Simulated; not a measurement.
# linear Fe chain: one bond drawn out, part 2 of 5

Wanted: the passage from contact to tunnelling in a linear Fe chain.

DFT RPBE, plane waves, PAW; relaxation of a chain's period (the session's first sound run).

So far. Step 2 (Relaxation of atoms and period): The cell's length comes to 2.326 Å with an absolute moment of 3.40 μB a cell.

## (3) The wire at its relaxed period

This step: DFT RPBE, plane waves, PAW; channels and complex bands of a perfect chain.

At the relaxed period the Bloch states of the perfect chain are found at each energy: those that move forward count the open channels, and those that decay describe how a disturbance dies away inside the wire itself. An energy step of 0.035 eV is under the 0.039 eV that the program asks for its thermal average at 300 K.

The input, input.yaml:

```yaml
crystal:
  lattice:
    - [7.5, 0.0, 0.0]
    - [0.0, 7.5, 0.0]
    - [0.0, 0.0, 2.3261157881]
  atoms:
    - { symbol: Fe, position: [0.5, 0.5, 0.0], spin: 3.05 }
magnetization:
  spin_polarized: true
kpoints:
  mp_grid: { grid: [1, 1, 35] }
scf:
  occupations: { method: fermi_dirac, width: 0.05 }
hamiltonian:
  xc: rpbe
output:
  transmission:
    e_range: [-2, 2]
    de: 0.035
    kmesh: [1, 1]
    reduced_basis: true
    leads: [[0, 0]]
```

On the command line:

```
> dft run input.yaml --threads 4 --pin off --max-ram 8192MiB --backend cpu --events-out ev --progress --plain --runs-dir out
```

Numbers of over 12 decimals in the logs are rounded to 6 here.

The log of the run:

```text
[...]
Crystal: 1 atoms, lattice volume = 130.844 Å³
Basis set: ecut = 420 eV, 2527 PW (Γ)
Bands: 14, of which v1, the nominal top of the filled ones, is band 8 counted from 1 (7 counted from 0)
Symmetry: 16 space group operations
[...]
k-points: 18 of 35
[...]
Starting moments: Σ|m| = 3.05 μB on 1 of 1 site
[...]
SCF iter   1: F=—  HF=-4481.699404 eV  |F-HF|=—  |Δ(HF+E_count)|=         —  Δρ=2.82e-2 (↑2.82e-2 ↓1.98e-2)  dr2=1.27e0  dr2_m=4.68e-1  M=3.431 μB ∫|m|=3.442 μB  β_m=0.30  ethr=3.10e-3  ⟨swp⟩=5.4  Hψ=2838  notcnv=0
[...]
SCF iter  10: F=-4482.404624 eV  HF=-4482.404624 eV  |F-HF|=1.29e-8  |Δ(HF+E_count)|=   2.34e-7  Δρ=2.36e-6 (↑9.10e-7 ↓2.36e-6)  dr2=3.94e-9  dr2_m=1.64e-9  M=3.336 μB ∫|m|=3.357 μB  ethr=1.96e-10  ⟨swp⟩=3.9  Hψ=2309  notcnv=0
SCF 1 converged in 10 iterations: F = -4482.404624 eV  dr2 = 3.94e-9
[...]
transmission: 6 of 36 steps passed
transmission: 9 of 36 steps passed
[...]
transmission: 36 of 36 steps passed
SCF converged after 10 iterations
Magnetization: 3.3362 μB (9.6681 up, 6.3319 down)
Absolute magnetization: 3.3574 μB (∫|ρ↑−ρ↓|, with the PAW one-centre terms)
[...]
Per-site moments (μB) at R_I (Å): [(3.022965, 0.959523)]
Free energy (F): -4482.404624 eV
[...]
Internal energy: -4482.385442 eV  (E = F + TS)
E sigma→0 (E₀):  -4482.395033 eV
Entropy (-TS):   -0.019182 eV (-19.182 meV/atom)
Fermi energy:    -1.719650 eV
[...]
--- Band table (eV; the first three rows and the last of 36) ---
  k-point 0 ↑: bands = [... 4 lower, -6.3632, -5.0726, -4.8208, -4.3470, -2.9594, -2.9594, -0.3580, -0.3580, ... 2 higher]
  k-point 1 ↑: bands = [... 4 lower, -6.3327, -5.0690, -4.8170, -4.3336, -2.9908, -2.9908, -0.3171, -0.3171, ... 2 higher]
  k-point 2 ↑: bands = [... 4 lower, -6.2417, -5.0582, -4.8058, -4.2934, -3.0797, -3.0797, -0.1991, -0.1991, ... 2 higher]
  k-point 17 ↓: bands = [... 4 lower, -2.8710, -2.8710, -1.1248, -0.6637, 0.0259, 1.5735, 5.7225, 7.2445, ... 2 higher]
--- Transmission ---
  basis      : 497 plane waves across, 3 finite elements along
  points     : 1, standing for a mesh of 1 x 1
  filling    : by the input's occupations and mesh, since the crystals that have channels conduct as metals do. If one of these is a semiconductor, that mesh has misplaced its level
  energies   : 115 from -2.000000 to 1.990000 eV about the Fermi level, 0.035000 eV apart; the leads are filled to 0.000000 eV, and channels, transmission and decay are at -0.005000 eV
  crystal 0  : Fe1, at the sites [0, 0], period 2.3261 Å: whole cells are its period
    offset         : up to 0.0000 Å between an atom of the period and one for which it stands
    filled         : 13.2 meV over the level at which it is neutral
    channels       : 1.000000e0 up, 5.000000e0 down
    conductance    : 4.1290e14 S/m² at 300 K; may be off by some 0.0 % by where its bands' edges are placed, 0.1 % from the distance to neutral
```

Elapsed: 20 s, on 4 threads of Arm Neoverse V1, shared host; peak memory 0.46 GiB.

This step gave:

```
energy at zero smearing                                   : -4482.3950 eV
total moment                                              : 3.336 μB
absolute moment                                           : 3.357 μB
channels at the energy nearest the Fermi level, spin up   : 1
channels at the energy nearest the Fermi level, spin down : 5
conductance of the lead as this run defines it            : 2.998 G₀
band gap                                                  : 0 eV
```

Open channels of the lead against energy, zero at the Fermi level:

| energy (eV) | spin up | spin down |
| --- | --- | --- |
| -2.0000 | 4 | 1 |
| -1.7550 | 4 | 1 |
| -1.5100 | 4 | 1 |
| -1.2650 | 3 | 1 |
| -0.9850 | 1 | 3 |
| -0.7400 | 1 | 3 |
| -0.4950 | 1 | 4 |
| -0.2500 | 1 | 4 |
| -0.0050 | 1 | 5 |
| 0.2400 | 1 | 5 |
| 0.4850 | 1 | 6 |
| 0.7650 | 1 | 5 |
| 1.0100 | 1 | 5 |
| 1.2550 | 1 | 4 |
| 1.5000 | 3 | 4 |
| 1.7450 | 3 | 2 |

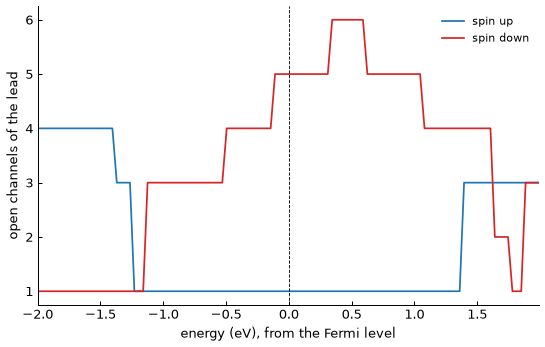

Open channels of the lead, plotted against energy.

Spin up; the slowest values at each energy, most degenerate partners merged, listed up to 1.5 1/Å. Im kz of the slowest decaying states against energy, zero at the Fermi level:

| energy (eV) | decay 1 (Å⁻¹) | decay 2 (Å⁻¹) | decay 3 (Å⁻¹) | decay 4 (Å⁻¹) |
| --- | --- | --- | --- | --- |
| -2.0000 | 0.838 | 0.966 | 1.19 | 1.20 |
| -1.7550 | 0.946 | 1.05 | 1.16 | 1.18 |
| -1.5100 | 1.03 | 1.12 | 1.13 | 1.16 |
| -1.2650 | 0.202 | 1.10 | 1.10 | 1.13 |
| -0.9850 | 0.205 | 0.368 | 1.07 | 1.11 |
| -0.7400 | 0.268 | 0.462 | 1.04 | 1.09 |
| -0.4950 | 0.305 | 0.534 | 1.00 | 1.07 |
| -0.2500 | 0.324 | 0.593 | 0.967 | 1.05 |
| -0.0050 | 0.329 | 0.643 | 0.932 | 1.04 |
| 0.2400 | 0.323 | 0.687 | 0.894 | 1.02 |
| 0.4850 | 0.304 | 0.725 | 0.855 | 1.00 |
| 0.7650 | 0.267 | 0.764 | 0.808 | 0.987 |
| 1.0100 | 0.214 | 0.765 | 0.794 | 0.955 |
| 1.2550 | 0.122 | 0.719 | 0.822 | 0.918 |
| 1.5000 | 0.670 | 0.847 | 0.880 | 0.943 |
| 1.7450 | 0.618 | 0.840 | 0.870 | 0.928 |

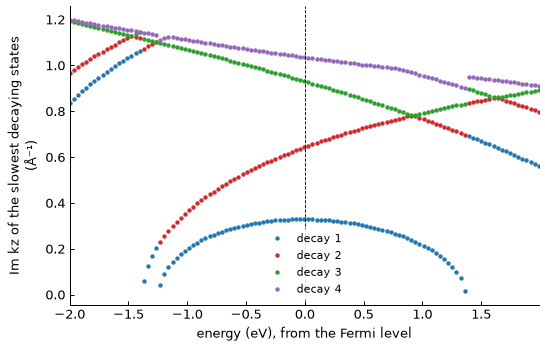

Im kz of the slowest decaying states against energy.

Spin down; the slowest values at each energy, most degenerate partners merged, listed up to 1.5 1/Å. Im kz of the slowest decaying states against energy, zero at the Fermi level:

| energy (eV) | decay 1 (Å⁻¹) | decay 2 (Å⁻¹) | decay 3 (Å⁻¹) | decay 4 (Å⁻¹) |
| --- | --- | --- | --- | --- |
| -2.0000 | 0.592 | 0.710 | 1.08 | 1.18 |
| -1.7550 | 0.503 | 0.653 | 1.02 | 1.13 |
| -1.5100 | 0.391 | 0.589 | 0.964 | 1.08 |
| -1.2650 | 0.220 | 0.515 | 0.897 | 1.03 |
| -0.9850 | 0.412 | 0.803 | 0.953 | 1.08 |
| -0.7400 | 0.287 | 0.700 | 0.880 | 1.05 |
| -0.4950 | 0.560 | 0.792 | 1.02 | 1.07 |
| -0.2500 | 0.328 | 0.682 | 0.988 | 1.03 |
| -0.0050 | 0.532 | 0.959 | 0.999 | 1.19 |
| 0.2400 | 0.265 | 0.929 | 0.964 | 1.16 |
| 0.4850 | 0.900 | 0.927 | 1.12 | 1.31 |
| 0.7650 | 0.398 | 0.867 | 0.883 | 1.08 |
| 1.0100 | 0.596 | 0.840 | 0.843 | 1.05 |
| 1.2550 | 0.423 | 0.725 | 0.801 | 0.815 |
| 1.5000 | 0.606 | 0.756 | 0.792 | 0.822 |
| 1.7450 | 0.0414 | 0.708 | 0.729 | 0.773 |

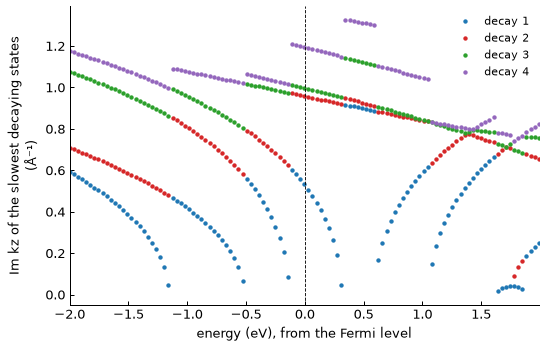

Im kz of the slowest decaying states, plotted against energy.

Site moment by atom:

| atom | site moment (μB) |
| --- | --- |
| Fe1 | 3.02 |

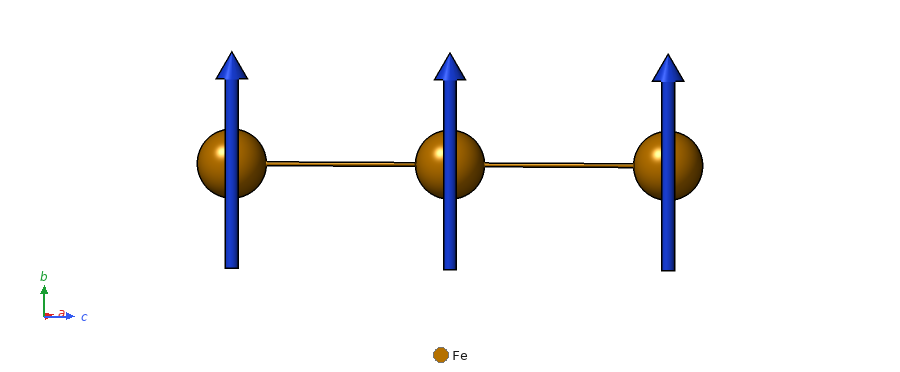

Site moment as arrows, the longest 3.02 μB. Up and down stand for the sign. Arrows give size and sign along the axis of quantisation, drawn up and down the page. 1×1×2 cells are drawn. Some periodic images of atoms are drawn too.

By hand: the program gives 4.1290 × 10^14 S/m² over the cell's cross-section of 56.25 Å² = 5.625 × 10^-19 m², so one cell conducts 2.323 × 10^-4 S. Divided by G0 = 2e²/h = 7.748 × 10^-5 S this is 3.00 G0, a resistance of 4.31 kΩ.

At the computed energy nearest the Fermi level there are 1 spin-up and 5 spin-down channels, and the thermal average gives 3.00 G₀.

## (4) The open system, stretch of the bond -0.2 Å

This step: DFT RPBE, plane waves, PAW; transmission of a junction in a chain.

System of this step: linear Fe chain. The cell holds 12 atoms: 12 Fe. Cell: a = 7.500 Å, b = 7.500 Å, c = 27.713 Å, α = 90.0°, β = 90.0°, γ = 90.0°. Vacuum lies along a and b. The structure's axis is c.

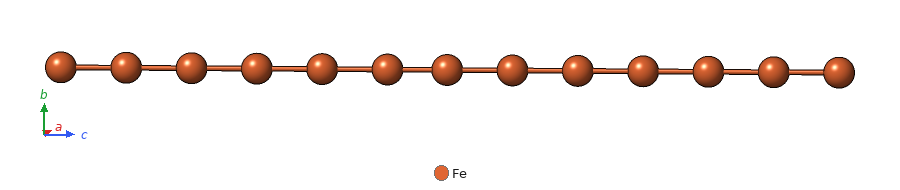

The cell of this step (iron orange). Some periodic images of atoms are drawn too.

The cell is now read as a scatterer between two semi-infinite leads, named by two sites one period apart. The scattering states in its self-consistent potential are matched to the leads' states at each energy. One point across is taken, as for a wire in vacuum.

The input, input.yaml:

```yaml
crystal:
  lattice:
    - [7.5, 0.0, 0.0]
    - [0.0, 7.5, 0.0]
    - [0.0, 0.0, 27.7133894568]
  atoms:
    - { symbol: Fe, position: [0.5, 0.5, 0.0], spin: 3.05 }
    - { symbol: Fe, position: [0.5, 0.5, 0.083934727], spin: 3.05 }
    - { symbol: Fe, position: [0.5, 0.5, 0.167869455], spin: 3.05 }
    - { symbol: Fe, position: [0.5, 0.5, 0.251804182], spin: 3.05 }
    - { symbol: Fe, position: [0.5, 0.5, 0.335738909], spin: 3.05 }
    - { symbol: Fe, position: [0.5, 0.5, 0.419673637], spin: 3.05 }
    - { symbol: Fe, position: [0.5, 0.5, 0.496391636], spin: 3.05 }
    - { symbol: Fe, position: [0.5, 0.5, 0.580326363], spin: 3.05 }
    - { symbol: Fe, position: [0.5, 0.5, 0.664261091], spin: 3.05 }
    - { symbol: Fe, position: [0.5, 0.5, 0.748195818], spin: 3.05 }
    - { symbol: Fe, position: [0.5, 0.5, 0.832130545], spin: 3.05 }
    - { symbol: Fe, position: [0.5, 0.5, 0.916065273], spin: 3.05 }
magnetization:
  spin_polarized: true
kpoints:
  mp_grid: { grid: [1, 1, 5] }
scf:
  occupations: { method: fermi_dirac, width: 0.05 }
hamiltonian:
  xc: rpbe
output:
  transmission:
    e_range: [-2, 2]
    de: 0.035
    kmesh: [1, 1]
    reduced_basis: true
    leads: [[11, 0]]
  dos: { projected: true, e_range: [-4, 3] }
  write_potential: true
  write_density: true
  volumetric_format: npy
```

The log of the run:

```text
[...]
Crystal: 12 atoms, lattice volume = 1558.878 Å³
Basis set: ecut = 420 eV, 30437 PW (Γ)
Bands: 138, of which v1, the nominal top of the filled ones, is band 96 counted from 1 (95 counted from 0)
Symmetry: 16 space group operations
[...]
k-points: 3 of 5
[...]
Starting moments: Σ|m| = 36.6 μB on 12 of 12 sites
[...]
SCF iter   1: F=—  HF=-53779.042088 eV  |F-HF|=—  |Δ(HF+E_count)|=         —  Δρ=2.97e-2 (↑2.97e-2 ↓2.00e-2)  dr2=1.78e1  dr2_m=5.74e0  M=41.345 μB ∫|m|=41.477 μB  β_m=0.30  ethr=3.10e-3  ⟨swp⟩=7.7  Hψ=3124  notcnv=0  defer=27
[...]
SCF iter  17: F=-53788.797783 eV  HF=-53788.797783 eV  |F-HF|=6.67e-8  |Δ(HF+E_count)|=   1.25e-8  Δρ=1.61e-6 (↑2.27e-7 ↓1.61e-6)  dr2=7.43e-8  dr2_m=9.30e-9  M=40.201 μB ∫|m|=40.488 μB  ethr=6.20e-12  ⟨swp⟩=13.8  Hψ=3934  notcnv=0
SCF 1 converged in 17 iterations: F = -53788.797783 eV  dr2 = 7.43e-8
[...]
transmission: 70 of 420 steps passed
transmission: 105 of 420 steps passed
[...]
transmission: 420 of 420 steps passed
WARN: The output density's exchange-correlation potential varies sharply where the density is thin. Do not read a vacuum level from v_tot or v_xc, or from such a field of the output density. On a cell that repeats whose density bears no net charge and no dipole along the vacuum's axis use v_es (v_loc + v_h of the components); under efield.dipole_correction with no amplitude use v_es + v_field, which holds any externa [...]
SCF converged after 17 iterations
Magnetization: 40.2012 μB (116.1006 up, 75.8994 down)
Absolute magnetization: 40.4881 μB (∫|ρ↑−ρ↓|, with the PAW one-centre terms)
[...]
Per-site moments (μB) at R_I (Å): [(3.038849, 0.959523), (3.049188, 0.959523), (3.030452, 0.959523), (3.052310, 0.959523), (3.038271, 0.959523), (2.873597, 0.877023), (2.873597, 0.877023), (3.038271, 0.959523), (3.052310, 0.959523), (3.030452, 0.959523), (3.049188, 0.959523), (3.038849, 0.959523)]
Free energy (F): -53788.797783 eV
[...]
Internal energy: -53788.569745 eV  (E = F + TS)
E sigma→0 (E₀):  -53788.683764 eV
Entropy (-TS):   -0.228038 eV (-19.003 meV/atom)
Fermi energy:    -1.748338 eV
[...]
--- Band table (eV; the first three rows and the last of 6) ---
  k-point 0 ↑: bands = [... 92 lower, -4.2720, -4.2673, -4.2499, -4.2485, -3.9141, -3.8855, -3.7764, -3.7764, ... 38 higher]
  k-point 1 ↑: bands = [... 92 lower, -4.2446, -4.2055, -4.1920, -4.1920, -3.9933, -3.8598, -3.8598, -3.8123, ... 38 higher]
  k-point 2 ↑: bands = [... 92 lower, -4.1473, -4.0915, -4.0836, -4.0836, -4.0682, -3.9715, -3.9715, -3.9200, ... 38 higher]
  k-point 2 ↓: bands = [... 92 lower, -1.1898, -1.1517, -1.1500, -1.0615, -1.0615, -1.0578, -1.0062, -0.9395, ... 38 higher]
--- Transmission ---
  basis      : 497 plane waves across, 35 finite elements along
  points     : 1, standing for a mesh of 1 x 1
[...]
crystal 0  : Fe1, at the sites [11, 0], period 2.3261 Å, over 27.91 Å; its Hamiltonian steps by up to 13.4 meV
[...]
filled         : 8.4 meV under the level at which it is neutral
    channels       : 1.000000e0 up, 5.000000e0 down
[...]
junction   : crystal 0 to crystal 0, -0.47 to 24.92 Å
    transmission   : 9.996455e-1 up, 3.901489e0 down
    error estimate : 3.638771e-5 up, 2.051200e-3 down from the reduction of the transverse basis, at the most 1.089940e-2 at 1.920000 eV
    conductance    : 3.3345e14 S/m² at 300 K (3.3381e14 on every other energy)
    error estimate : 0.1 % from the energy spacing and 0.0 % from band edges of the leads and from resonances (wavevectors taken as independent; lower de), 0.0 % from the reduction of the transverse basis, 1.6 % from the steps of its leads' Hamiltonians or their offsets (lay more layers), 0.3 % from the distance to neutral
    resistance     : 5.1367e-6 Ω µm² beyond half of each lead's own
```

Wall time 2.2 min (4 threads); peak memory 4 GiB.

This step gave:

| Property | Result |
| --- | --- |
| energy at zero smearing | -53788.6838 eV |
| total moment | 40.20 μB |
| absolute moment | 40.49 μB |
| transmission at the energy nearest the Fermi level, spin up | 0.9996 |
| transmission at the energy nearest the Fermi level, spin down | 3.901 |
| step of the lead's Hamiltonian | 13.4 meV |
| conductance of the lead as this run defines it | 2.994 G₀ |
| conductance of the junction | 2.421 G₀ |

Table of transmission by energy, zero at the Fermi level:

| energy (eV) | spin up | spin down |
| --- | --- | --- |
| -2.0000 | 3.28 | 0.982 |
| -1.7550 | 2.97 | 0.981 |
| -1.5100 | 2.74 | 0.985 |
| -1.2650 | 1.22 | 0.990 |
| -0.9850 | 0.999 | 2.28 |
| -0.7400 | 0.997 | 2.94 |
| -0.4950 | 0.998 | 2.88 |
| -0.2500 | 0.999 | 3.28 |
| -0.0050 | 1.000 | 3.90 |
| 0.2400 | 1.000 | 3.26 |
| 0.4850 | 1.000 | 4.68 |
| 0.7650 | 0.999 | 4.07 |
| 1.0100 | 0.998 | 3.93 |
| 1.2550 | 0.997 | 3.57 |
| 1.5000 | 2.97 | 3.30 |
| 1.7450 | 2.98 | 1.20 |

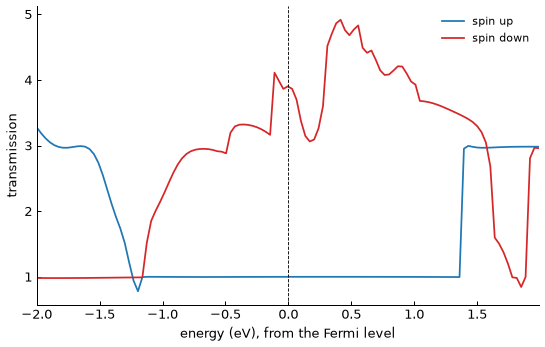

Transmission, plotted against energy.

Open channels of the lead against energy, zero at the Fermi level:

| energy (eV) | spin up | spin down |
| --- | --- | --- |
| -2.000 | 4 | 1 |
| -1.790 | 4 | 1 |
| -1.615 | 4 | 1 |
| -1.405 | 4 | 1 |
| -1.195 | 1 | 1 |
| -0.985 | 1 | 3 |
| -0.810 | 1 | 3 |
| -0.600 | 1 | 3 |
| -0.390 | 1 | 4 |
| -0.215 | 1 | 4 |
| -0.005 | 1 | 5 |
| 0.205 | 1 | 5 |
| 0.415 | 1 | 6 |
| 0.590 | 1 | 6 |
| 0.800 | 1 | 5 |
| 1.010 | 1 | 5 |
| 1.185 | 1 | 4 |
| 1.395 | 3 | 4 |
| 1.605 | 3 | 4 |
| 1.815 | 3 | 1 |

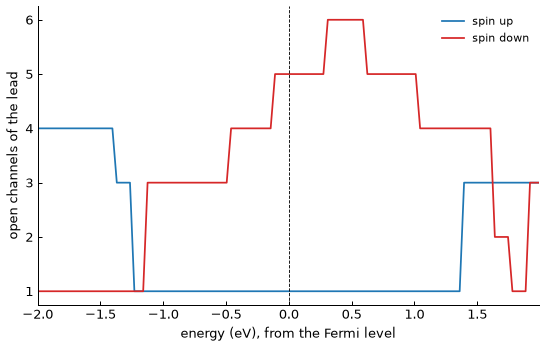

Open channels of the lead, plotted against energy.

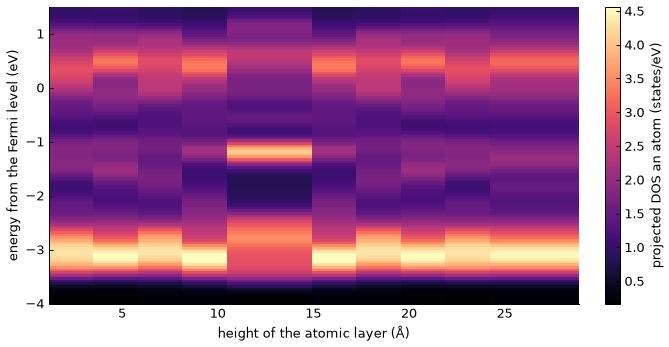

Projected DOS an atom over height of the atomic layer and energy from the Fermi level. Layers: Fe Fe Fe Fe Fe Fe Fe Fe Fe Fe Fe Fe (hydrogen named only where alone); broadened by a Gaussian of 0.15 eV, since few k-points sample the long cell.

Site moment by atom:

| atom | site moment (μB) |
| --- | --- |
| Fe1 | 3.04 |
| Fe2 | 3.05 |
| Fe3 | 3.03 |
| Fe4 | 3.05 |
| Fe5 | 3.04 |
| Fe6 | 2.87 |
| Fe7 | 2.87 |
| Fe8 | 3.04 |
| Fe9 | 3.05 |
| Fe10 | 3.03 |
| Fe11 | 3.05 |
| Fe12 | 3.04 |

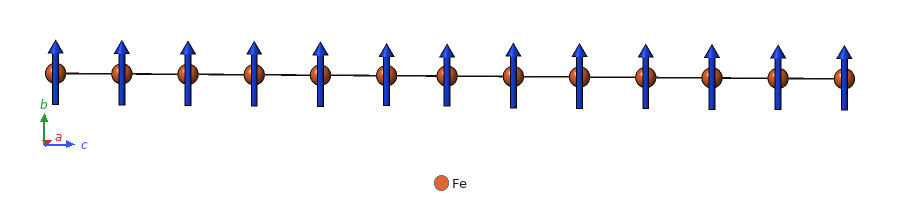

Site moment as arrows, the longest 3.05 μB. Up and down stand for the sign. Arrows give size and sign along the axis of quantisation, drawn up and down the page. Some periodic images of atoms are drawn too.

By hand: the program gives 3.3345 × 10^14 S/m² over the cell's cross-section of 56.25 Å² = 5.625 × 10^-19 m², so one cell conducts 1.876 × 10^-4 S. Divided by G0 = 2e²/h = 7.748 × 10^-5 S this is 2.42 G0, a resistance of 5.33 kΩ.

The conductance is 2.42 G₀, with 1 spin-up and 5 spin-down channels open in the lead. The lead's Hamiltonian steps by 13.4 meV, which the program lets pass, though it counts in the error estimate.

(Part 2 of 5 ends here.)

[Logs are printed without paths, hosts, clocks, repeated set-up lines and the standing remarks that a program may print on its own settings, such as how far it seeks lower states.]

[Hosts, paths, dates, database ids (printed as entryN), source tags and the programs' standing remarks are cut or masked in the printed files.]
